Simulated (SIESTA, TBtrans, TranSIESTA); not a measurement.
## Green-function transport: Ir(111) with the stacking steps - + - + -

Aim: how much does the transmission of Ir(111) with the stacking steps - + - + - hang on the level of theory, and what does each level cost? The current runs along the third cell vector; the first and last atoms are layers of the leads.

Program: SIESTA 5.4.2, TranSIESTA 5.4.2 and TBtrans 5.4.2. Level of theory: PBE, numerical atomic orbitals (DZP), PseudoDojo norm-conserving files converted to PSML; other levels are named step by step, in the first sound run; inputs show where later runs differ. Results are calculated unless marked as measured.

## (1) The starting structure

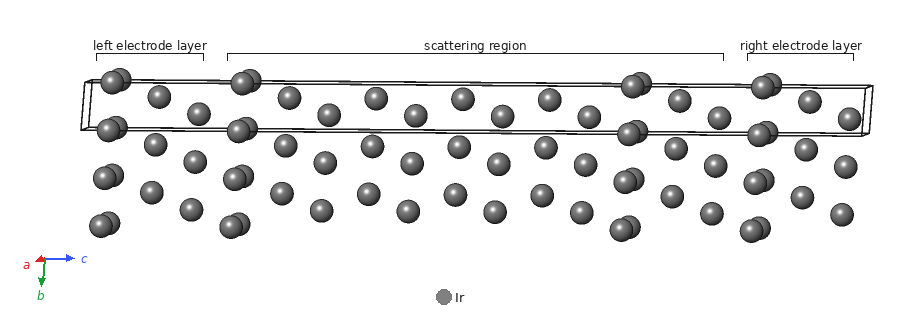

The starting structure, seen from the side, with the c axis across the page (iridium grey). 1×3×1 cells are drawn. Some periodic images of atoms are drawn too.

The cell holds 18 atoms: 18 Ir. Its edges and angles: a = 2.737 Å, b = 2.737 Å, c = 40.218 Å, α = 90.0°, β = 90.0°, γ = 60.0°. Regions: left electrode layer, 3 atoms (3 Ir); scattering region, 12 atoms (12 Ir); right electrode layer, 3 atoms (3 Ir). The structure's axis is c.

Coordinates:

```cif
data_structure
_symmetry_space_group_name_H-M 'P 1'
_symmetry_Int_Tables_number 1
_cell_length_a 2.7365
_cell_length_b 2.7365
_cell_length_c 40.2182
_cell_angle_alpha 90.000
_cell_angle_beta 90.000
_cell_angle_gamma 60.000
_cell_volume 260.82
loop_
_atom_site_label
_atom_site_type_symbol
_atom_site_fract_x
_atom_site_fract_y
_atom_site_fract_z
_atom_site_occupancy
Ir1 Ir 0.00000 0.00000 0.02778 1
Ir2 Ir 0.33333 0.33333 0.08333 1
Ir3 Ir 0.66667 0.66667 0.13889 1
Ir4 Ir 0.00000 0.00000 0.19444 1
Ir5 Ir 0.33333 0.33333 0.25000 1
Ir6 Ir 0.66667 0.66667 0.30556 1
Ir7 Ir 0.33333 0.33333 0.36111 1
Ir8 Ir 0.66667 0.66667 0.41667 1
Ir9 Ir 0.33333 0.33333 0.47222 1
Ir10 Ir 0.66667 0.66667 0.52778 1
Ir11 Ir 0.33333 0.33333 0.58333 1
Ir12 Ir 0.66667 0.66667 0.63889 1
Ir13 Ir 0.00000 0.00000 0.69444 1
Ir14 Ir 0.33333 0.33333 0.75000 1
Ir15 Ir 0.66667 0.66667 0.80556 1
Ir16 Ir 0.00000 0.00000 0.86111 1
Ir17 Ir 0.33333 0.33333 0.91667 1
Ir18 Ir 0.66667 0.66667 0.97222 1
```

## (2) The electrode

The half-infinite leads enter through self-energies, which come from the Hamiltonian of one bulk principal layer. This run also gives the lead's Fermi level, to which the junction is matched.

Contents of ELEC.fdf:

```
SystemLabel ELEC
NumberOfAtoms 3
NumberOfSpecies 1
%block ChemicalSpeciesLabel
  1 77 Ir
%endblock ChemicalSpeciesLabel
LatticeConstant 1.0 Ang
%block LatticeVectors
  2.736503 0.000000 0.000000
  1.368252 2.369881 0.000000
  0.000000 0.000000 6.703037
%endblock LatticeVectors
AtomicCoordinatesFormat Ang
%block AtomicCoordinatesAndAtomicSpecies
  0.000000 0.000000 1.117173 1
  1.368252 0.789960 3.351518 1
  2.736503 1.579921 5.585864 1
%endblock AtomicCoordinatesAndAtomicSpecies
XC.Functional GGA
XC.Authors PBE
PAO.BasisSize DZP
PAO.EnergyShift 0.01 Ry
PAO.SplitNorm 0.15
Mesh.Cutoff 300 Ry
ElectronicTemperature 300 K
Spin non-polarized
MaxSCFIterations 200
SCF.MustConverge true
SCF.DM.Tolerance 0.0001
SCF.H.Tolerance 0.001 eV
SCF.Mixer.Method Pulay
SCF.Mixer.Weight 0.05
SCF.Mixer.History 10
WriteMullikenPop 1
%block kgrid.MonkhorstPack
  10 0 0 0.0
  0 10 0 0.0
  0 0 14 0.0
%endblock kgrid.MonkhorstPack
Diag.ParallelOverK true
TS.HS.Save true
TS.DE.Save true
```

Command:

```sh
$ OMP_NUM_THREADS=1 mpirun -n 4 siesta ELEC.fdf > dzp.lead.out
```

What it wrote:

```text
[set-up: chosen lines alone; mixer, timer, moment and ruler lines and repeats of a warning are left out throughout]
                           *  WELCOME TO SIESTA  *
reinit: Reading from file ELEC.fdf
reinit: System Label: ELEC
Semicore shell(s) with  8 electrons included in the valence for Ir
%block PAO.Basis                 # Define Basis set
# WARNING: This information might be incomplete!
Ir                    5                    # Species label, number of l-shells
 n=5   0   1                         # n, l, Nzeta
   2.552
   1.000
 n=6   0   2                         # n, l, Nzeta
   5.960      4.325
   1.000      1.000
 n=5   1   1                         # n, l, Nzeta
   3.009
   1.000
 n=6   1   1                         # n, l, Nzeta
   5.960
   1.000
 n=5   2   2                         # n, l, Nzeta
   4.830      3.273
   1.000      1.000
%endblock PAO.Basis
siesta: System type = bulk
initatomlists: Number of atoms, orbitals, and projectors:      3    57    96
redata: Spin configuration                          = none
redata: Mesh Cutoff                                 =   300.0000 Ry
redata: Max. number of SCF Iter                     =      200
Total number of electrons:    51.000000
siesta: k-grid: Number of k-points = 760
Attempting to read DM from file... Failed...
InitMesh: MESH = 30 x 30 x 72 = 64800
InitMesh: Mesh cutoff (required, used) =   300.000   318.877 Ry
[...]
iscf     Eharris(eV)        E_KS(eV)     FreeEng(eV)     dDmax    Ef(eV) dHmax(eV)
   scf:    1    -9450.890556    -9392.293867    -9392.298752  1.847895  0.755101  8.622790
   scf:    2    -9394.086833    -9393.201112    -9393.206111  0.062303  0.562540  7.822397
   scf:    3    -9399.392249    -9397.331845    -9397.338547  0.584366 -1.341195  0.091643
   scf:    4    -9397.335403    -9397.334639    -9397.341278  0.014755 -1.286039  0.225988
   scf:    5    -9397.340208    -9397.337570    -9397.344208  0.020800 -1.313720  0.012367
   scf:    6    -9397.337230    -9397.337438    -9397.344041  0.002280 -1.304071  0.050246
   scf:    7    -9397.337673    -9397.337591    -9397.344213  0.003571 -1.316808  0.007224
   scf:    8    -9397.337596    -9397.337593    -9397.344212  0.000196 -1.317236  0.006413
   scf:    9    -9397.337593    -9397.337593    -9397.344214  0.000697 -1.319376  0.000790
mix: Pulay -- inversion failed, > SVD [rank/size] 4 / 8
   scf:   10    -9397.337593    -9397.337593    -9397.344214  0.000107 -1.318980  0.002190
   scf:   11    -9397.337593    -9397.337593    -9397.344214  0.000058 -1.319153  0.001757
   scf:   12    -9397.337593    -9397.337593    -9397.344214  0.000137 -1.319542  0.000893
   scf:   13    -9397.337592    -9397.337593    -9397.344214  0.000099 -1.319856  0.000010
SCF Convergence by DM+H criterion
max |DM_out - DM_in|         :     0.0000986492
max |H_out - H_in|      (eV) :     0.0000102169
SCF cycle converged after 13 iterations
[...]
siesta: E_KS(eV) =            -9397.3376
[...]
Max    0.000011    constrained
[...]
siesta: Final energy (eV):
siesta:  Band Struct. =   -1629.778564
siesta:       Kinetic =    2622.055575
siesta:       Hartree =    1211.945550
siesta:         Edftu =       0.000000
siesta:       Eso     =       0.000000
siesta:    Ext. field =       0.000000
siesta:         Exch. =   -1671.471693
siesta:         Corr. =    -111.625447
siesta:     Bulk bias =       0.000000
siesta:   Exch.-corr. =   -1783.097141
siesta:  Ion-electron =   -5404.592903
siesta:       Ion-ion =   -6043.648674
siesta:       Ekinion =       0.000000
siesta: D3 dispersion =       0.000000
siesta:         Total =   -9397.337593
siesta:         Fermi =      -1.319856
[...]
WARNING: BASIS_ENTHALPY and BASIS_HARRIS_ENTHALPY files are deprecated. They will be removed in future releases.
[...]
Mulliken Atomic Populations:
Atom #   charge [q] valence [e]  Species
     1     0.000000   17.000000  Ir
     2    -0.000000   17.000000  Ir
     3     0.000000   17.000000  Ir
--------------------
 Total    -0.000000
[...]
Job completed
Job completed
```

It took 16 s on 4 MPI ranks of Arm Neoverse V1, shared host; peak memory 0.65 GiB.

Numbers from this step:

```yaml
free_energy: -9397.3442 eV
fermi_energy: -1.320 eV
orbitals: 57
largest_coupling_past_the_next_principal_layer: 0 eV
```

SIESTA lists orbital radii in bohr. The longest on the lead's atoms, 5.96 bohr, is 3.15 Å, so two such orbitals overlap up to 6.31 Å; the nearest atoms of layers two apart are 9.08 Å apart. The projectors of the pseudopotentials let the Hamiltonian reach a little farther than the overlap.

The open system couples each principal layer to its neighbours alone. The stored Hamiltonian has no element past the next layer.

(Continued in part 2 of 4.)

[Logs are printed without paths, hosts, clocks, repeated set-up lines and the standing remarks that a program may print on its own settings, such as how far it seeks lower states.]

[Hosts, paths, dates, database ids (printed as entryN), source tags and the programs' standing remarks are cut or masked in the printed files.]

[The hand estimate by Mott's formula is printed only where it lies within 25 % of the full integral.]
